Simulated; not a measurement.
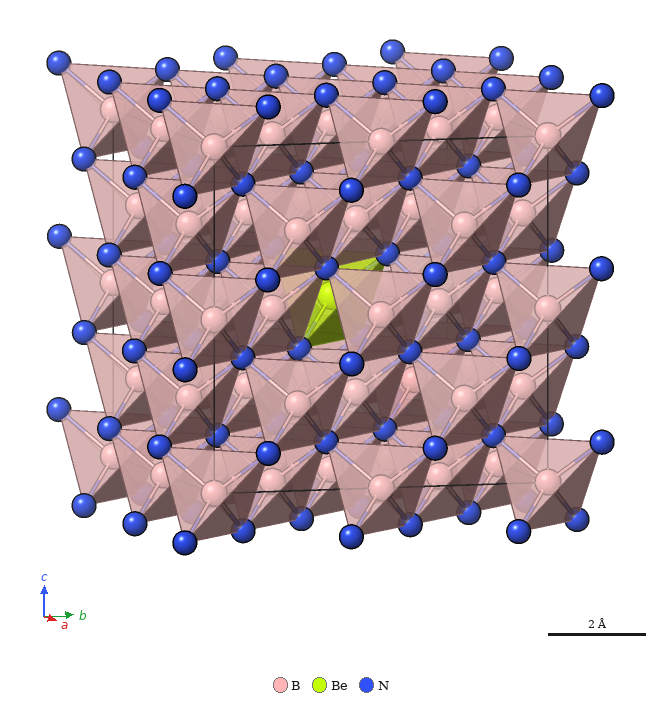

Figure 1. The input geometry (polyhedral view of the cell of the calculation, seen slightly off an axis; polyhedra are completed across the faces of the cell).

# Single-point calculation of BeB31N32 (charge +1) (part 1 of 2)

The run: single-point calculation of BeB31N32 (defect cell, 64 atoms in the cell, total charge +1). Method and program: DFT, HSE06, PAW, plane waves (unnamed code).

### Log
```
Pseudopotentials: kind: paw
Functional definition: HSE06
  parameter a = 0.25
  parameter omega = 0.11/bohr
  exchange = pbe_x - a*pbe_x_sr(omega) + a*exact_x_sr(omega)
  correlation = pbe_c
Crystal: 64 atoms, lattice volume = 375.054 Å³
Basis set: ecut = 420 eV, 7249 PW (Γ), exchange–correlation on 100×100×100 points (8 copies of the dense FFT grid, shifted against one another)
Bands: 192, of which v1, the nominal top of the filled ones, is band 127 counted from 1 (126 counted from 0)
Symmetry: 1 space group operations
k-points: 1
Non-local potential: B, projectors of the file, l = 0: 2, l = 1: 2, l = 2: 1
Non-local potential: Be, projectors of the file, l = 0: 2, l = 1: 2, l = 2: 1
Non-local potential: N, projectors of the file, l = 0: 2, l = 1: 2, l = 2: 1
PAW form: soft (Blöchl's): semilocal exchange-correlation on the pseudo side does not see the compensation charge
PAW frozen core: B, regenerated for the run's functional, and the local potential with it (the file was generated under x = pbe(κ = 0.804, μ = 0.2195149727645171), c = pbe(β = 0.06672455060314922))
PAW frozen core: Be, regenerated for the run's functional, and the local potential with it (the file was generated under x = pbe(κ = 0.804, μ = 0.2195149727645171), c = pbe(β = 0.06672455060314922))
PAW frozen core: N, regenerated for the run's functional, and the local potential with it (the file was generated under x = pbe(κ = 0.804, μ = 0.2195149727645171), c = pbe(β = 0.06672455060314922))
PAW one-centre angular grid: B, 110 points (default); XC on 64 Gauss nodes
PAW one-centre angular grid: Be, 110 points (default); XC on 64 Gauss nodes
PAW one-centre angular grid: N, 110 points (default); XC on 64 Gauss nodes
Initial density: superposition of atomic densities (chi_scale 0.1, normalization cell, long waves kept (reshape's long-wave potential 0.04 eV rms))
Starting moments: Σ|m| = 2 μB on 5 of 64 sites
Initial wavefunctions: pseudopotential atomic-orbital guess
Functional: x = pbe(κ = 0.804, μ = 0.2195149727645171), c = pbe(β = 0.06672455060314922), warm-up for x = pbe(κ = 0.804, μ = 0.2195149727645171) + 0.25 (exact − pbe) at short range (hse, ω = 0.20786987370883472 Å⁻¹), c = pbe(β = 0.06672455060314922); HSE06 as pw.x's `hse` composes it (authors' and Libxc's form: `xc: wpbeh`)
iter 1 solved again at ethr=2.66e-2 eV; its pass at ethr=1.00e-1 eV (dr2=6.75e1 eV) is discarded
SCF iter   1: F=—  HF=-17320.086407 eV  |F-HF|=—  |Δ(HF+E_count)|=         —  Δρ=7.53e-2 (↑7.53e-2 ↓7.37e-2)  dr2=6.76e1  dr2_m=2.85e-1  M=1.953 μB ∫|m|=2.024 μB  β_m=0.30  ethr=2.66e-2  ⟨swp⟩=2.0  Hψ=2168  notcnv=0
preconditioner: auto → none  [insulator: Δε(μ)=0.087 eV  Ē_g=18.198 eV  σ=0.010 eV  W_gap=0.97  n_scr=92 (ndim 8)  ℏωp=30.6 eV  f_vac=0.000  D(μ)=4.64/eV (n_scr^D=18)]
SCF iter   2: F=—  HF=-17301.613422 eV  |F-HF|=—  |Δ(HF+E_count)|=    1.85e1  Δρ=3.94e-2 (↑3.94e-2 ↓3.78e-2)  dr2=1.52e1  dr2_m=1.11e-1  M=1.999 μB ∫|m|=2.045 μB  β_m=0.30  ethr=2.66e-2  ⟨swp⟩=2.0  Hψ=768  notcnv=0
SCF iter   3: F=—  HF=-17298.651104 eV  |F-HF|=—  |Δ(HF+E_count)|=    2.96e0  Δρ=2.11e-2 (↑1.99e-2 ↓2.11e-2)  dr2=3.52e0  dr2_m=8.95e-2  M=1.990 μB ∫|m|=2.045 μB  β_m=0.30  ethr=5.97e-3  ⟨swp⟩=4.0  Hψ=1002  notcnv=0
SCF iter   4: F=—  HF=-17298.172043 eV  |F-HF|=—  |Δ(HF+E_count)|=   4.79e-1  Δρ=1.26e-2 (↑1.26e-2 ↓1.23e-2)  dr2=1.22e0  dr2_m=3.34e-2  M=1.999 μB ∫|m|=2.063 μB  β_m=0.30  ethr=1.39e-3  ⟨swp⟩=5.5  Hψ=934  notcnv=0
iter 5 solved again at ethr=3.87e-5 eV; its pass at ethr=4.81e-4 eV (dr2=9.83e-2 eV) is discarded
SCF iter   5: F=—  HF=-17298.080997 eV  |F-HF|=—  |Δ(HF+E_count)|=   9.10e-2  Δρ=3.90e-3 (↑3.90e-3 ↓3.53e-3)  dr2=1.05e-1  dr2_m=2.08e-2  M=1.998 μB ∫|m|=2.067 μB  β_m=0.30  ethr=3.87e-5  ⟨swp⟩=5.0  Hψ=1774  notcnv=0
SCF iter   6: F=—  HF=-17298.057192 eV  |F-HF|=—  |Δ(HF+E_count)|=   2.38e-2  Δρ=2.39e-3 (↑2.39e-3 ↓2.29e-3)  dr2=2.01e-2  dr2_m=1.11e-2  M=1.999 μB ∫|m|=2.076 μB  β_m=0.30  ethr=3.87e-5  ⟨swp⟩=3.0  Hψ=779  notcnv=0
Mixer restart at iter 6: flushing history
spin-set hold released at iteration 6 (site moments contracting): the magnetisation degrees of freedom join the quasi-Newton model from the next iteration; the mixer history was flushed
SCF iter   7: F=—  HF=-17298.059284 eV  |F-HF|=—  |Δ(HF+E_count)|=   2.09e-3  Δρ=1.64e-3 (↑1.64e-3 ↓1.63e-3)  dr2=5.66e-3  dr2_m=6.13e-3  M=1.999 μB ∫|m|=2.083 μB  β_m=0.51  ethr=7.93e-6  ⟨swp⟩=4.5  Hψ=911  notcnv=0
SCF iter   8: F=—  HF=-17298.064352 eV  |F-HF|=—  |Δ(HF+E_count)|=   5.07e-3  Δρ=6.69e-4 (↑4.98e-4 ↓6.69e-4)  dr2=1.99e-3  dr2_m=8.71e-4  M=1.999 μB ∫|m|=2.099 μB  β_m=0.52  ethr=2.23e-6  ⟨swp⟩=5.0  Hψ=925  notcnv=0
SCF iter   9: F=—  HF=-17298.065231 eV  |F-HF|=—  |Δ(HF+E_count)|=   8.79e-4  Δρ=3.91e-4 (↑3.11e-4 ↓3.91e-4)  dr2=3.15e-3  dr2_m=1.36e-4  M=1.999 μB ∫|m|=2.109 μB  β_m=0.38  ethr=7.85e-7  ⟨swp⟩=5.0  Hψ=1109  notcnv=0
SCF iter  10: F=—  HF=-17298.064733 eV  |F-HF|=—  |Δ(HF+E_count)|=   4.97e-4  Δρ=1.28e-4 (↑1.28e-4 ↓9.55e-5)  dr2=2.37e-5  dr2_m=3.63e-5  M=1.999 μB ∫|m|=2.110 μB  β_m=0.56  ethr=7.85e-7  ⟨swp⟩=4.0  Hψ=754  notcnv=0
SCF iter  11: F=—  HF=-17298.064766 eV  |F-HF|=—  |Δ(HF+E_count)|=   3.25e-5  Δρ=6.46e-5 (↑3.09e-5 ↓6.46e-5)  dr2=2.67e-5  dr2_m=4.12e-6  M=1.999 μB ∫|m|=2.114 μB  β_m=0.49  ethr=9.32e-9  ⟨swp⟩=3.5  Hψ=982  notcnv=0
SCF iter  12: F=-17298.064762 eV  HF=-17298.064762 eV  |F-HF|=2.58e-7  |Δ(HF+E_count)|=   3.46e-6  Δρ=2.02e-5 (↑1.49e-5 ↓2.02e-5)  dr2=1.71e-6  dr2_m=6.65e-7  M=1.999 μB ∫|m|=2.115 μB  ethr=9.32e-9  ⟨swp⟩=3.5  Hψ=758  notcnv=0
SCF 1 stopped early in 12 iterations: F = -17298.064762 eV  dr2 = 1.71e-6
  greatest PAW one-centre occupation: 0.796 electrons in one spin orbital (limit 2), on the N atom at site 41 (counted from 0), in its partial waves of l = 0
Initial density: handed on by an earlier stage of this run
Starting moments: Σ|m| = 2 μB on 5 of 64 sites; this step starts from the density that it was given
Initial wavefunctions: those handed on with the density
Functional: x = pbe(κ = 0.804, μ = 0.2195149727645171) + 0.25 (exact − pbe) at short range (hse, ω = 0.20786987370883472 Å⁻¹), c = pbe(β = 0.06672455060314922); HSE06 as pw.x's `hse` composes it (authors' and Libxc's form: `xc: wpbeh`)
Exchange kernel: α = 0.2500, screened, ω = 0.2079 Å⁻¹, Wigner–Seitz truncation, v(0) = 710.6192 eV·Å³, q-mesh 1×1×1, nearest image of the exchange supercell L = 7.21 Å, pair-density grid 36×36×36, without the augmentation charges, whose exchange is taken in its separable form (sized by the pseudopotential files, 50×50×50 at the most)
Frozen-core exchange: fock
SCF iter   1: F=—  HF=-17302.764092 eV  |F-HF|=—  |Δ(HF+E_count)|=         —  Δρ=4.68e-3 (↑4.44e-3 ↓4.68e-3)  dr2=1.43e-1  dr2_m=2.78e-3  M=2.000 μB ∫|m|=2.216 μB  β_m=0.30  ethr=6.74e-9  ⟨swp⟩=14.0  Hψ=2901  notcnv=0
preconditioner: auto → none  [insulator: Δε(μ)=0.731 eV  Ē_g=20.110 eV  σ=0.010 eV  W_gap=1.00  n_scr=92 (ndim 8)  ℏωp=30.6 eV  f_vac=0.000  D(μ)=0.00/eV (n_scr^D=0)]
SCF iter   2: F=—  HF=-17302.802867 eV  |F-HF|=—  |Δ(HF+E_count)|=   3.88e-2  Δρ=3.62e-3 (↑3.32e-3 ↓3.62e-3)  dr2=7.21e-2  dr2_m=3.51e-3  M=2.000 μB ∫|m|=2.247 μB  β_m=0.57  ethr=6.74e-9  ⟨swp⟩=5.0  Hψ=1745  notcnv=0
SCF iter   3: F=—  HF=-17302.773189 eV  |F-HF|=—  |Δ(HF+E_count)|=   2.97e-2  Δρ=8.68e-4 (↑8.68e-4 ↓8.11e-4)  dr2=1.01e-2  dr2_m=2.81e-4  M=2.000 μB ∫|m|=2.287 μB  β_m=0.59  ethr=6.74e-9  ⟨swp⟩=5.5  Hψ=1787  notcnv=0
SCF iter   4: F=—  HF=-17302.770835 eV  |F-HF|=—  |Δ(HF+E_count)|=   2.35e-3  Δρ=4.55e-4 (↑1.96e-4 ↓4.55e-4)  dr2=1.62e-3  dr2_m=1.90e-4  M=2.000 μB ∫|m|=2.285 μB  β_m=0.55  ethr=6.74e-9  ⟨swp⟩=5.0  Hψ=1570  notcnv=0
SCF iter   5: F=—  HF=-17302.770527 eV  |F-HF|=—  |Δ(HF+E_count)|=   3.08e-4  Δρ=1.45e-4 (↑1.45e-4 ↓9.89e-5)  dr2=2.79e-4  dr2_m=2.12e-5  M=2.000 μB ∫|m|=2.287 μB  β_m=0.50  ethr=6.74e-9  ⟨swp⟩=4.5  Hψ=1248  notcnv=0
SCF iter   6: F=—  HF=-17302.770467 eV  |F-HF|=—  |Δ(HF+E_count)|=   6.08e-5  Δρ=9.18e-5 (↑9.18e-5 ↓6.55e-5)  dr2=3.91e-5  dr2_m=1.13e-5  M=2.000 μB ∫|m|=2.288 μB  β_m=0.57  ethr=6.74e-9  ⟨swp⟩=4.0  Hψ=954  notcnv=0
SCF iter   7: F=-17302.770456 eV  HF=-17302.770460 eV  |F-HF|=3.46e-6  |Δ(HF+E_count)|=   6.78e-6  Δρ=3.64e-5 (↑2.93e-5 ↓3.64e-5)  dr2=5.66e-6  dr2_m=2.79e-6  M=2.000 μB ∫|m|=2.290 μB  ethr=6.74e-9  ⟨swp⟩=4.0  Hψ=912  notcnv=0
SCF 2 stopped early in 7 iterations: F = -17302.770456 eV  dr2 = 5.66e-6
  Residual-converged pass: ⟨swp⟩=3.0  Hψ=831  notcnv=0  max |occ|·‖R‖ = 5.8e-6 eV (tolerance 6.7e-6 eV)  dr2=5.65e-6  dr2_m=2.80e-6  dr2_onsite=6.40e-7  max |Δocc| = 4.8e-24
  greatest PAW one-centre occupation: 0.801 electrons in one spin orbital (limit 2), on the N atom at site 50 (counted from 0), in its partial waves of l = 0
hybrid outer 1: dexx = +8.431e-2 eV, tail = 6.92e-5 eV
SCF iter   1: F=—  HF=-17302.769201 eV  |F-HF|=—  |Δ(HF+E_count)|=         —  Δρ=2.06e-5 (↑1.80e-5 ↓2.06e-5)  dr2=1.11e-6  dr2_m=7.18e-7  M=2.000 μB ∫|m|=2.291 μB  β_m=0.30  ethr=1.36e-7  ⟨swp⟩=5.5  Hψ=991  notcnv=0
preconditioner: auto → none  [insulator: Δε(μ)=0.774 eV  Ē_g=20.114 eV  σ=0.010 eV  W_gap=1.00  n_scr=92 (ndim 8)  ℏωp=30.6 eV  f_vac=0.000  D(μ)=0.00/eV (n_scr^D=0)]
SCF iter   2: F=—  HF=-17302.769203 eV  |F-HF|=—  |Δ(HF+E_count)|=   1.70e-6  Δρ=1.65e-5 (↑1.65e-5 ↓1.60e-5)  dr2=5.66e-7  dr2_m=5.49e-7  M=2.000 μB ∫|m|=2.291 μB  β_m=0.58  ethr=3.99e-10  ⟨swp⟩=4.5  Hψ=932  notcnv=0
SCF iter   3: F=—  HF=-17302.769203 eV  |F-HF|=—  |Δ(HF+E_count)|=   4.34e-7  Δρ=7.56e-6 (↑6.85e-6 ↓7.56e-6)  dr2=2.29e-7  dr2_m=1.26e-7  M=2.000 μB ∫|m|=2.292 μB  β_m=0.62  ethr=2.18e-10  ⟨swp⟩=4.5  Hψ=910  notcnv=0
SCF iter   4: F=—  HF=-17302.769203 eV  |F-HF|=—  |Δ(HF+E_count)|=   2.80e-8  Δρ=2.88e-6 (↑1.58e-6 ↓2.88e-6)  dr2=3.94e-8  dr2_m=1.17e-8  M=2.000 μB ∫|m|=2.292 μB  β_m=0.66  ethr=8.51e-11  ⟨swp⟩=4.5  Hψ=876  notcnv=0
SCF iter   5: F=—  HF=-17302.769203 eV  |F-HF|=—  |Δ(HF+E_count)|=   7.56e-9  Δρ=1.26e-6 (↑1.18e-6 ↓1.26e-6)  dr2=3.39e-8  dr2_m=9.45e-10  M=2.000 μB ∫|m|=2.292 μB  β_m=0.57  ethr=1.34e-11  ⟨swp⟩=5.5  Hψ=972  notcnv=0
SCF iter   6: F=—  HF=-17302.769203 eV  |F-HF|=—  |Δ(HF+E_count)|=   7.73e-9  Δρ=9.83e-7 (↑5.04e-7 ↓9.83e-7)  dr2=5.72e-9  dr2_m=1.09e-9  M=2.000 μB ∫|m|=2.292 μB  β_m=0.59  ethr=1.29e-11  ⟨swp⟩=4.5  Hψ=729  notcnv=0
SCF iter   7: F=—  HF=-17302.769203 eV  |F-HF|=—  |Δ(HF+E_count)|=  4.44e-10  Δρ=3.36e-7 (↑3.01e-7 ↓3.36e-7)  dr2=5.75e-10  dr2_m=2.44e-10  M=2.000 μB ∫|m|=2.292 μB  β_m=0.57  ethr=2.06e-12 (applied; sched 2.00e-12)  ⟨swp⟩=4.5  Hψ=747  notcnv=0
SCF iter   8: F=-17302.769203 eV  HF=-17302.769203 eV  |F-HF|=5.46e-11  |Δ(HF+E_count)|=  1.09e-11  Δρ=1.62e-7 (↑9.64e-8 ↓1.62e-7)  dr2=9.33e-11  dr2_m=4.46e-11  M=2.000 μB ∫|m|=2.292 μB  ethr=1.72e-12 (applied; sched 1.00e-12)  ⟨swp⟩=2.0  Hψ=638  notcnv=0
SCF 3 converged in 8 iterations: F = -17302.769203 eV  dr2 = 9.33e-11
  Residual-converged pass: ⟨swp⟩=3.0  Hψ=651  notcnv=0  max |occ|·‖R‖ = 2.5e-7 eV (tolerance 2.7e-7 eV)  dr2=9.21e-11  dr2_m=4.73e-11  dr2_onsite=8.24e-12  max |Δocc| = 1.1e-26
```

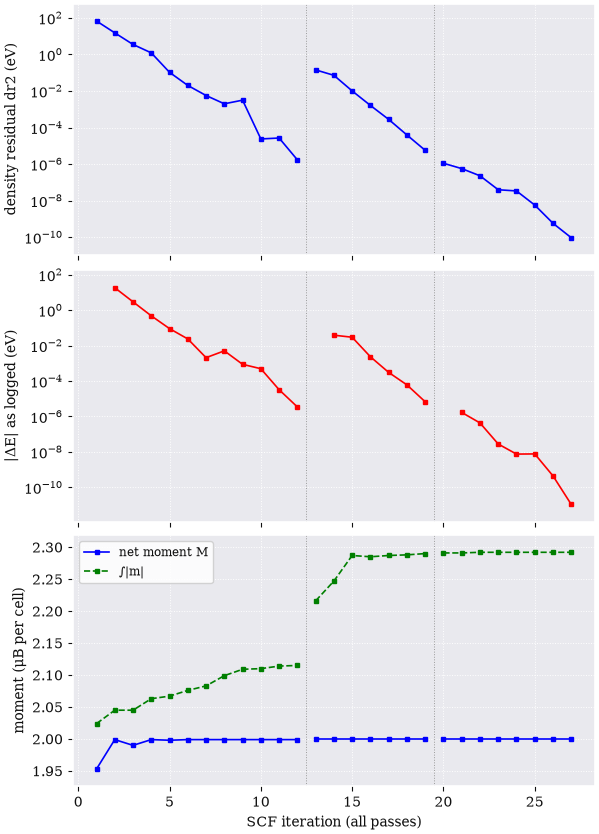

Figure 2. Convergence of the self-consistent field: density residual dr2, size of the energy change and magnetic moment against the SCF iteration. The run starts with a semilocal functional; after that each stretch between dotted lines is one SCF of the hybrid functional between two exact rebuilds of the exchange operator by the outer loop. Early passes are stopped at a loose threshold. The passes take 12, 7 and 8 iterations. The net moment stays at 2.0 μB per cell.

```
hybrid outer 2: dexx = +1.722e-6 eV, tail = 6.67e-9 eV, Δε = 1.08e-3 eV (about 1.15e-5 eV left of the loop's levels), ΔF = 8.60e-4 eV/Å (tail 8.20e-5)
WARN: the filled states extend beyond the cell (their overlap across the Brillouin zone is 0.088, against 0 in a metal and nearly 1 for localised states). With one k-point a hybrid's gap, moments and forces can then be wrong. Use a denser k-mesh, or a larger cell for a defect
NSCF: frozen V_eff on 1 k-points
this state was not tested for a lower state beside it, because the functional holds exact exchange (a hybrid, or Hartree-Fock), whose exchange loop this test does not read (fock_operator); the stability check (scf.self_checks: high) cannot read this state: a pseudopotential is PAW: the check reads norm-conserving sets alone
hybrid SCF converged: 2 outer / 15 inner (+12 warm-up), last move |dexx| = 1.72e-6 eV, tail = 6.67e-9 eV
Magnetization: 2.0000 μB (128.0000 up, 126.0000 down)
Absolute magnetization: 2.2976 μB (∫|ρ↑−ρ↓|, with the PAW one-centre terms)
Spin contamination: 0.0046 ħ² per cell (⟨S²⟩ above its minimum at these occupations)
Per-site moments (μB) at R_I (Å): [(-0.000494293393048226, 0.6416167717824652), (0.0016547318690162246, 0.6370947462232436), (0.0016552353660304977, 0.6371187782922709), (-0.0004366539934590327, 0.6428128538419526), (0.0016555007427896222, 0.637122230098036), (-0.0004370383196631956, 0.6427801811234086), (-0.0004364858577453296, 0.6427922693067031), (-0.0017533160256351925, 0.6418199084977685), (-
Free energy (F): -17302.769203 eV
Harris-Foulkes:  -17302.769203 eV  (|F-HF|=5.46e-11)
Internal energy: -17302.769203 eV  (E = F + TS)
E sigma→0 (E₀):  -17302.769203 eV
Fermi energy:    10.305270 eV
--- Per-component energies (eV) ---
  E_band       = 438.717587
  E_kinetic    = 5899.846361
  E_local      = -5575.945029  (includes V_loc(G=0)·N_el)
  E_nonlocal   = 1773.331549
  E_hartree    = 1573.583196
  E_xc         = -2404.700240
  E_vxc        = -2959.162805  (∫ρ·V_xc dr)
  E_exx        = -620.381680  (= α·E_x^exact, valence–valence)
  E_paw        = -6533.782272  (= ΣΔE_a)
  E_vpaw       = -605.759002  (= ΣTr[D̂ρ^β])
  E_aug_tail   = 0.003260  (compensation charges beyond the density's cutoff)
  E_ewald      = -11413.617834
  E_core_change = -1.106512  (= ΣΔE_core)
  E_smearing   = -0.000000  (= −TS)
  E_closure    = -0.000000  (closes the sum)
  E_deformation_potential = 20.946787  (in the stress; not in F)
  Σ components = -17302.769203   (vs F -17302.769203, Δ=3.64e-12)
```

Run time: a run of the HSE06 single point behind this (64 atoms in its input) took 9.2 s of wall time on one NVIDIA GB200 GPU, with 8 threads of Arm Neoverse V2. Launch command: `dft run in.yaml --threads 8 --pin off --max-ram 118750MiB --runs-dir r --events-out ev --progress --plain --backend cuda --devices 0, --max-vram 170GiB`. The host was shared with other jobs. The unnamed code was a development build.
